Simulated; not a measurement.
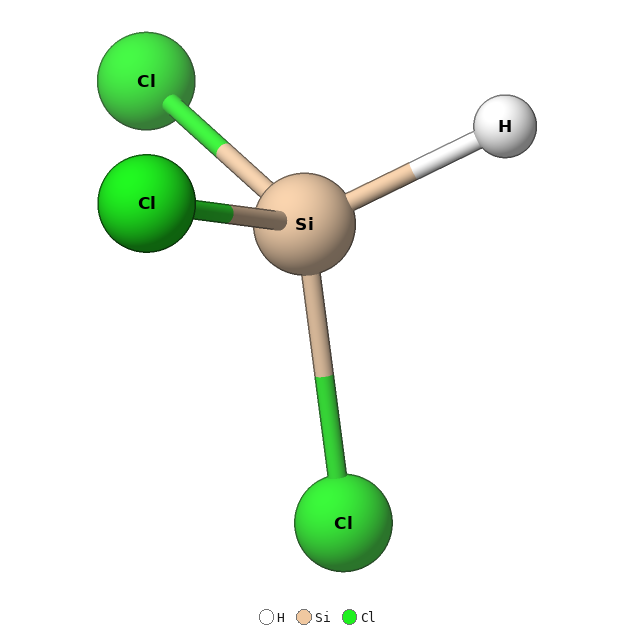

The geometry was computed by an optimisation with PBE0-D4/def2-TZVP. Level of theory: RKS PBE0-D4/def2-TZVPP.

What does the calculation give?

The species is Cl3HSi.
- HOMO energy (Kohn–Sham orbital): −9.39 eV
- LUMO energy (Kohn–Sham orbital): −0.06 eV
- HOMO–LUMO gap: 9.33 eV

Cost: the PBE0-D4/def2-TZVPP run behind this (5 atoms in its input) needed 2.5 s (wall time) on 5 threads of AMD EPYC 7R13. The host was shared, so the time is rough. The program was a development build.
